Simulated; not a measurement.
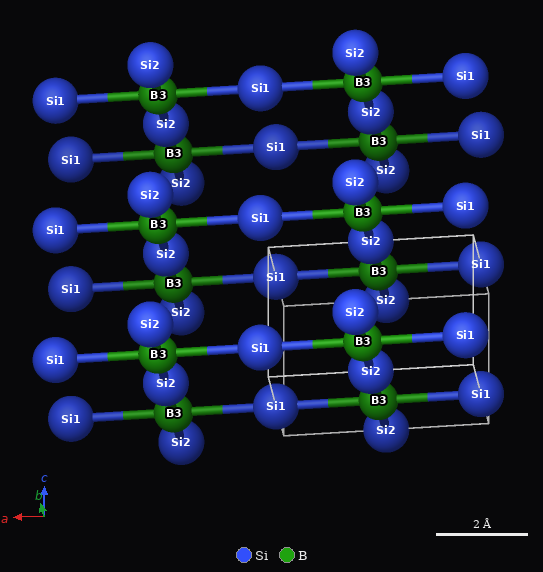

Starting structure of a crystal of Si2B (a generated structure, set up in Cmmm) (coarse preliminary run). Style: ball-and-stick. Shown: the cell of the calculation, repeated 2 × 2 × 2 with one cell outlined, from a free direction.

Theory: DFT PBE, scalar-relativistic, plane waves, PAW.

Input
```yaml
crystal:
  lattice:
    - [3.0371708, -3.48632838, 0.0]
    - [3.0371708, 3.48632838, 0.0]
    - [0.0, 0.0, 2.97998403]
  atoms:
    - { symbol: Si, position: [0.0, 0.5, 0.0] }
    - { symbol: Si, position: [0.5, 0.0, 0.0] }
    - { symbol: B, position: [0.5, 0.5, 0.0] }
basis:
  ecutwfc: 420
kpoints:
  mp_grid: { grid: [4, 4, 6] }
hamiltonian:
  xc: pbe
scf:
  occupations: { method: gaussian, width: 0.1 }
  lower_state_search: "off"
output:
  forces: true
  stress: true
  eigenvalues: true
relax:
  adjacent_minimum: "off"
  f_tol: 0.04
  max_steps: 70
  cell: { stress_tol: 0.4 }
```

Command:
```bash
dft run input.yaml --threads 1 --pin off --max-ram 2560MiB --backend cpu --events-out ev --progress --plain --runs-dir out
```

Q: Predict the outcome.

A: The energy falls by 1.934 eV per cell of the calculation in 7 accepted moves (9 points after the start). All forces vanish by symmetry, so only the cell relaxes. Pressure: −16.63 GPa at the start and 0.20 GPa at the end. The line search rejected the trial step at point 6 of the run, counted from 0. At 1 point the geometry stayed and the basis and grid were re-selected for the new cell (energy shift of 1.6 meV per cell of the calculation at most each time). The atoms keep their places relative to the cell (all moves are under 0.005 Å). Cell: a = b 4.624 → 4.205 Å (−9.1 %), c 2.980 → 2.402 Å (−19.4 %), γ 97.9° → 104.7°. Volume −34.9 %. Some distances before and after: Si1–Si1 2.980 → 2.402 Å, Si1–Si2 3.037 → 2.569 Å, Si1–B3 2.312 → 2.102 Å. Bond angles that change, for instance: Si1–B3–Si2 97.9° → 104.7°, Si1–B3–Si2 82.1° → 75.3°. The space group stays Cmmm (No. 65). Cost: 22 s on 1 thread of Intel(R) Xeon(R) Processor @ 2.70GHz, with other jobs on the host, peak memory 0.34 GiB.

Final geometry:

```
Si B
1.0
     2.56937   -3.32824    0.00000
     2.56937    3.32824    0.00000
     0.00000    0.00000    2.40229
Si B
2 1
Direct
  0.00000 0.50000 0.00000
  0.50000 0.00000 0.00000
  0.50000 0.50000 0.00000
```

The end point in the same view:

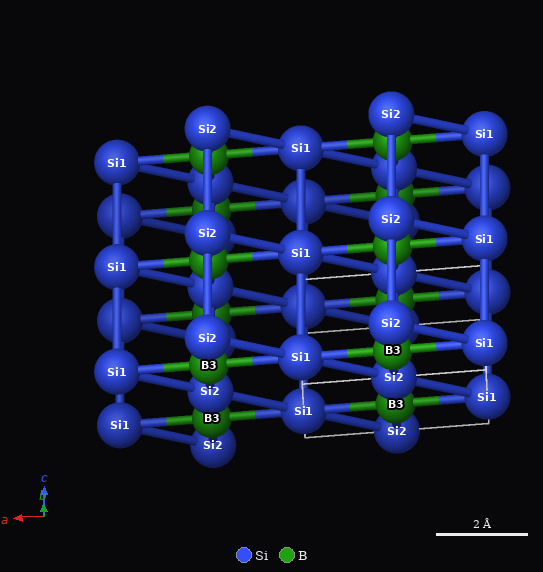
